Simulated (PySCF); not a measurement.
# Li···C2H2···CHO: magnetic exchange

What do calculations give for the magnetic exchange of Li···C2H2···CHO?

Programs: PySCF 2.14.0, with routines of our own; each step states its level. All values are computed. Atoms count from 0.

### Step 1. The starting structure

8 atoms, charge 0, high-spin multiplicity 3; geometry from: GFN2-xTB fragments, placed rigidly.

The system (radical pair across a spacer): Li···C2H2···CHO. The radical centres are 4.98 Å apart, face to face; the spin sites are atom 0 (1 unpaired) and atoms 1, 2, 3 (1 unpaired).

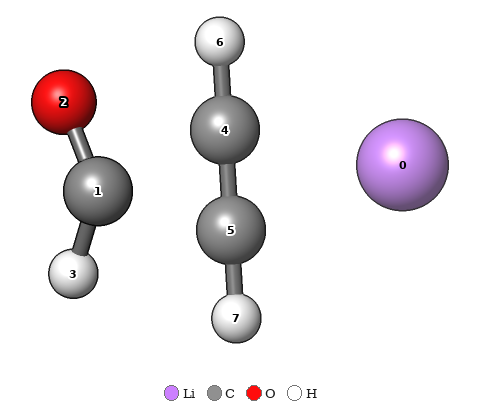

The starting geometry (lithium purple, carbon grey, oxygen red, hydrogen white); sticks join atoms by distance alone.

### Step 2. Magnetic exchange: CASSCF and SC-NEVPT2/def2-SVP (2,2)

The job: settings as JSON, then the geometry in Å.

```
{"job": {"kind": "cas", "basis": "def2-SVP", "active": "magnetic", "zfs": true}, "charge": 0, "high_spin_multiplicity": 3, "spin_sites": [[[0], 1], [[1, 2, 3], 1]]}
Li     0.012400     0.126200    -3.297000
C      0.012400     0.126200     1.687000
O     -1.058200    -0.370300     1.687000
H      0.983700    -0.386600     1.687000
C     -0.584500     0.126200    -0.441000
C      0.609300     0.126200    -0.441000
H     -1.634200     0.126100    -0.441000
H      1.659000     0.126100    -0.441000
```

Method: CASSCF and SC-NEVPT2/def2-SVP spin states, gas phase.

The run is started by

```
OMP_NUM_THREADS=1 python exch_run.py task.json out
```

This one command runs all jobs of the session in turn.

The log of the run:

```text
start orbitals: natural orbitals of the high-spin HF determinant (converged)
active space: 2 electrons in 2 orbitals, 15 closed; orbitals optimised for multiplicities 3 1
macro   0  E = -197.2716473037  dE =  0.000e+00  |g| = 2.369e-02
macro   1  E = -197.2718298818  dE = -1.826e-04  |g| = 1.421e-02
macro   2  E = -197.2719257476  dE = -9.587e-05  |g| = 1.061e-02
macro   3  E = -197.2719571174  dE = -3.137e-05  |g| = 8.813e-03
macro   4  E = -197.2719722850  dE = -1.517e-05  |g| = 2.686e-03
macro   5  E = -197.2719744659  dE = -2.181e-06  |g| = 1.384e-03
macro   6  E = -197.2719747732  dE = -3.073e-07  |g| = 7.100e-04
macro   7  E = -197.2719748801  dE = -1.069e-07  |g| = 2.852e-04
macro   8  E = -197.2719749151  dE = -3.502e-08  |g| = 1.726e-04
CASSCF converged, mean energy = -197.2719749151
2S+1 = 3  root 0  E(CAS) = -197.27187556  E(NEVPT2) = -197.84214489  occupations 1.000 1.000
2S+1 = 1  root 0  E(CAS) = -197.27207427  E(NEVPT2) = -197.84244296  occupations 1.080 0.920
2S+1 = 1  root 1  E(CAS) = -197.06759342  E(NEVPT2) = -197.75601687  occupations 2.000 0.000
2S+1 = 1  root 2  E(CAS) = -196.91773526  E(NEVPT2) = -197.61882501  occupations 2.000 0.000
D(spin-spin) = -0.0142 cm-1, E/D = 0.053
D(spin-orbit) = 0.0001 cm-1, D(total) = -0.0142 cm-1, E/D = 0.057
```

It took 1.8 s on 1 thread of Intel Xeon Platinum 8488C (Sapphire Rapids), shared host.

From this job:

| quantity | value |
| --- | --- |
| J (CASSCF) | -22 cm⁻¹ |
| J (NEVPT2) | -33 cm⁻¹ |
| low less high spin (NEVPT2) | -0.2 kcal/mol |
| diradical index y0 | 0.92 |
| zero-field D | -0.014 cm⁻¹ |

Mulliken spin populations of the high-spin state:

| atom | value (e) |
| --- | --- |
| Li0 | 1.01 |
| C1 | 0.71 |
| O2 | 0.20 |
| H3 | 0.08 |
| C4 | 0.01 |
| C5 | 0.00 |
| H6 | 0.00 |
| H7 | 0.00 |

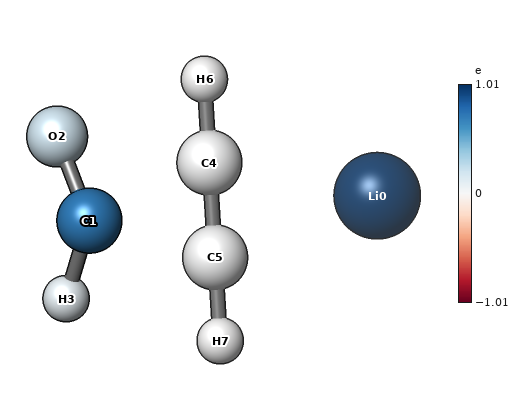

Mulliken spin populations of the high-spin state, as colours on the atoms.

Orbitals, density, ELF and potential are computed afterwards from the orbital file.

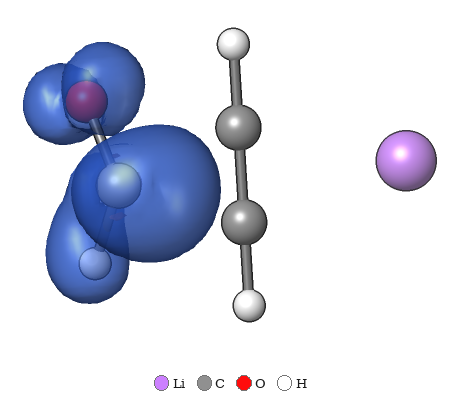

Spin density at ±0.04 e/Å³ (alpha excess blue, beta excess red).

### Step 3. Magnetic exchange: HF/def2-SVP

The job, as its differences from that of step 2:

```diff
@@ -1,2 +1,2 @@
-{"job": {"kind": "cas", "basis": "def2-SVP", "active": "magnetic", "zfs": true}, "charge": 0, "high_spin_multiplicity": 3, "spin_sites": [[[0], 1], [[1, 2, 3], 1]]}
+{"job": {"kind": "bs", "xc": "HF", "basis": "def2-SVP", "rks": true}, "charge": 0, "high_spin_multiplicity": 3, "spin_sites": [[[0], 1], [[1, 2, 3], 1]]}
 Li     0.012400     0.126200    -3.297000
```

Method: HF/def2-SVP high-spin, broken-symmetry and restricted single points, gas phase.

The log of the run:

```text
high-spin state, multiplicity 3
final grid: 71800 points
cycle   1  E = -197.1403853251  dE =  7.348e-01  |g| = 4.922e-01  |ddm| = 2.215e+00
cycle   2  E = -197.2138607268  dE = -7.348e-02  |g| = 3.896e-01  |ddm| = 7.183e-01
cycle   3  E = -197.2721359037  dE = -5.828e-02  |g| = 5.984e-02  |ddm| = 3.460e-01
cycle   4  E = -197.2757417041  dE = -3.606e-03  |g| = 2.296e-02  |ddm| = 1.567e-01
cycle   5  E = -197.2763620517  dE = -6.203e-04  |g| = 1.096e-02  |ddm| = 6.179e-02
cycle   6  E = -197.2765754136  dE = -2.134e-04  |g| = 4.986e-03  |ddm| = 3.784e-02
cycle   7  E = -197.2766489244  dE = -7.351e-05  |g| = 2.593e-03  |ddm| = 2.362e-02
cycle   8  E = -197.2766731565  dE = -2.423e-05  |g| = 1.627e-03  |ddm| = 1.149e-02
cycle   9  E = -197.2766877475  dE = -1.459e-05  |g| = 8.601e-04  |ddm| = 1.085e-02
cycle  10  E = -197.2766922410  dE = -4.493e-06  |g| = 4.392e-04  |ddm| = 6.459e-03
cycle  11  E = -197.2766934325  dE = -1.192e-06  |g| = 1.608e-04  |ddm| = 3.907e-03
cycle  12  E = -197.2766935514  dE = -1.189e-07  |g| = 7.488e-05  |ddm| = 1.201e-03
cycle  13  E = -197.2766935712  dE = -1.980e-08  |g| = 4.685e-05  |ddm| = 4.111e-04
cycle  14  E = -197.2766935794  dE = -8.140e-09  |g| = 3.495e-05  |ddm| = 1.827e-04
converged SCF energy = -197.2766935794

broken-symmetry state, M_S = 0, start: spins of the second site flipped
final grid: 71800 points
cycle   1  E = -197.2760040633  dE = -4.533e-03  |g| = 2.682e-02  |ddm| = 8.600e-02
cycle   2  E = -197.2765813790  dE = -5.773e-04  |g| = 1.132e-02  |ddm| = 3.034e-02
cycle   3  E = -197.2767308181  dE = -1.494e-04  |g| = 3.824e-03  |ddm| = 2.253e-02
cycle   4  E = -197.2767463723  dE = -1.555e-05  |g| = 2.520e-03  |ddm| = 5.387e-03
cycle   5  E = -197.2767574881  dE = -1.112e-05  |g| = 1.211e-03  |ddm| = 5.421e-03
cycle   6  E = -197.2767623073  dE = -4.819e-06  |g| = 8.456e-04  |ddm| = 3.340e-03
cycle   7  E = -197.2767656585  dE = -3.351e-06  |g| = 5.192e-04  |ddm| = 3.617e-03
cycle   8  E = -197.2767668056  dE = -1.147e-06  |g| = 3.951e-04  |ddm| = 1.902e-03
cycle   9  E = -197.2767676064  dE = -8.009e-07  |g| = 3.265e-04  |ddm| = 1.584e-03
cycle  10  E = -197.2767683435  dE = -7.371e-07  |g| = 2.761e-04  |ddm| = 1.698e-03
cycle  11  E = -197.2767695068  dE = -1.163e-06  |g| = 1.878e-04  |ddm| = 3.632e-03
cycle  12  E = -197.2767699919  dE = -4.851e-07  |g| = 1.370e-04  |ddm| = 2.376e-03
cycle  13  E = -197.2767702242  dE = -2.324e-07  |g| = 9.725e-05  |ddm| = 1.727e-03
cycle  14  E = -197.2767703137  dE = -8.946e-08  |g| = 6.518e-05  |ddm| = 1.110e-03
cycle  15  E = -197.2767703523  dE = -3.855e-08  |g| = 3.425e-05  |ddm| = 7.926e-04
cycle  16  E = -197.2767703604  dE = -8.099e-09  |g| = 2.057e-05  |ddm| = 3.258e-04
converged SCF energy = -197.2767703604

<S^2> high spin = 2.0111, broken symmetry = 1.0103
E(HS) - E(BS) = 16.85 cm-1
J_noodleman = -16.85 cm-1
J_unprojected = -8.43 cm-1
J_yamaguchi = -16.84 cm-1

restricted closed-shell singlet
final grid: 71800 points
cycle   1  E = -196.6912556331  dE =  3.773e-01  |g| = 9.227e-01  |ddm| = 2.573e+00
cycle   2  E = -196.7229168621  dE = -3.166e-02  |g| = 1.201e+00  |ddm| = 2.693e+00
cycle   3  E = -197.0883572506  dE = -3.654e-01  |g| = 4.277e-01  |ddm| = 1.246e+00
cycle   4  E = -197.1571849732  dE = -6.883e-02  |g| = 1.365e-01  |ddm| = 7.035e-01
cycle   5  E = -197.1745158092  dE = -1.733e-02  |g| = 4.264e-02  |ddm| = 5.763e-01
cycle   6  E = -197.1754073711  dE = -8.916e-04  |g| = 6.688e-02  |ddm| = 2.678e-01
cycle   7  E = -197.1763651285  dE = -9.578e-04  |g| = 4.841e-02  |ddm| = 5.184e-02
cycle   8  E = -197.1773954718  dE = -1.030e-03  |g| = 1.960e-02  |ddm| = 9.238e-02
cycle   9  E = -197.1777656245  dE = -3.702e-04  |g| = 7.415e-03  |ddm| = 1.002e-01
cycle  10  E = -197.1778576431  dE = -9.202e-05  |g| = 3.607e-03  |ddm| = 4.863e-02
cycle  11  E = -197.1778828187  dE = -2.518e-05  |g| = 1.363e-03  |ddm| = 2.771e-02
cycle  12  E = -197.1778891390  dE = -6.320e-06  |g| = 7.428e-04  |ddm| = 1.723e-02
cycle  13  E = -197.1778903264  dE = -1.187e-06  |g| = 2.676e-04  |ddm| = 8.047e-03
cycle  14  E = -197.1778904641  dE = -1.377e-07  |g| = 1.402e-04  |ddm| = 2.416e-03
cycle  15  E = -197.1778904925  dE = -2.845e-08  |g| = 3.635e-05  |ddm| = 1.007e-03
cycle  16  E = -197.1778904944  dE = -1.844e-09  |g| = 1.125e-05  |ddm| = 2.474e-04
converged SCF energy = -197.1778904944
```

It took 1.1 s on 1 thread of Intel Xeon Platinum 8488C (Sapphire Rapids), shared host.

Key values:

| quantity | value |
| --- | --- |
| J (Yamaguchi) | -17 cm⁻¹ |
| low less high spin, projected | -0.1 kcal/mol |
| closed shell less high spin (no spin gap: the broken-symmetry state lies far lower) | 62.0 kcal/mol |

(Part 1 of 2 ends here.)
